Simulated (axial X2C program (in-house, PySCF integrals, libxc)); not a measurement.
## Relativistic diatomic calculation, with input and output: TaK

- system: TaK, single determinant with Ω = 1.
- method: B3LYP, two-component X2C with atomic mean-field Coulomb and Gaunt terms, Ta dyall-cv3z, K dyall-cv3z (cores contracted) (axial X2C program (in-house, PySCF integrals, libxc))

## Outcome

- outcome: not converged in a step after the SCF shown
- hardware: 1 thread of Intel Xeon @ 2.60GHz (Ice Lake), 24 GiB of memory available, shared host
- wall time: 11 s
- peak memory: 0.95 GiB

## What went wrong

The SCF whose log is shown converged, but a later step did not. The run therefore gave no full result.

## The input
```
{"zs": [73, 19], "q": 0, "bas": ["dyall-cv3z", "dyall-cv3z"], "levels": ["PBE0", "HF", "B3LYP"], "cc": true, "r0": 3.42, "thr": -1.0, "nmax": 90, "npts": 10, "nst": 2, "ntry": 6}
```

The line is the task of a batch: nuclear charges, charge, bases, the levels to run, a first guess of the distance and further settings. This report covers B3LYP with spin-orbit coupling. The log is that of the reference distance 3.395 Å.

Launched within a batch (the task file carries these settings):
```bash
python <driver script> task.json out
```

## Log
```
two-component X2C + atomic mean field  B3LYP
basis functions 283  fitting functions 1271  grid points 5807
iter        total energy     max residual
   1     -16206.137604487     1.17e-01
   2     -16206.139464080     6.16e-03
   3     -16206.139525379     3.67e-02
   4     -16206.140023436     6.62e-03
   5     -16206.140107821     5.10e-03
   6     -16206.140243852     6.05e-03
   7     -16206.140311938     1.36e-03
   8     -16206.140328882     8.53e-04
   9     -16206.140339837     4.29e-04
  10     -16206.140344370     1.26e-04
  11     -16206.140345002     5.20e-05
  12     -16206.140345117     2.79e-05
  13     -16206.140345156     2.18e-05
  14     -16206.140345174     1.53e-05
  15     -16206.140345186     7.99e-06
  16     -16206.140345191     4.44e-06
converged
one-electron -22664.53058952  Coulomb 6610.43471766  exact exchange -69.66187093  xc functional -285.11291040  nuclear repulsion 216.19110208  atomic mean-field constant -13.46079408
```

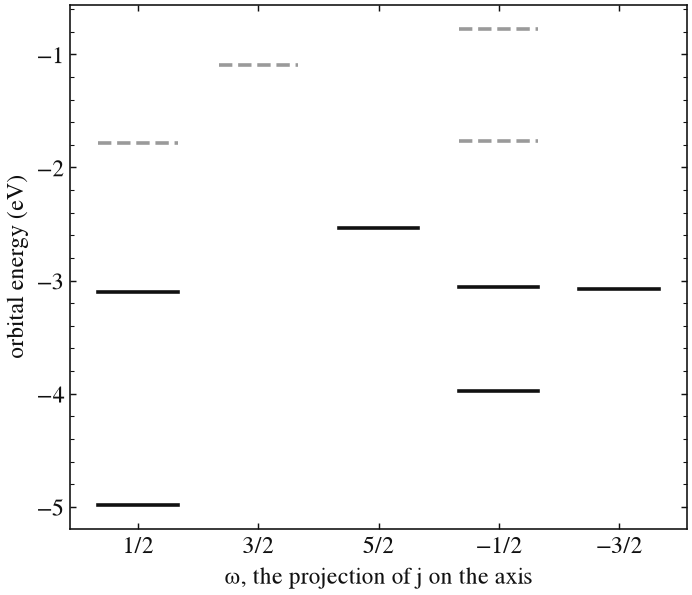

Orbital energies near the frontier at 3.40 Å, filled (solid) and empty (dashed). The highest filled spinor (5/2; 99 % Ta d) lies at −2.54 eV, the lowest empty one (1/2; 47 % K s, 20 % K p) at −1.79 eV.
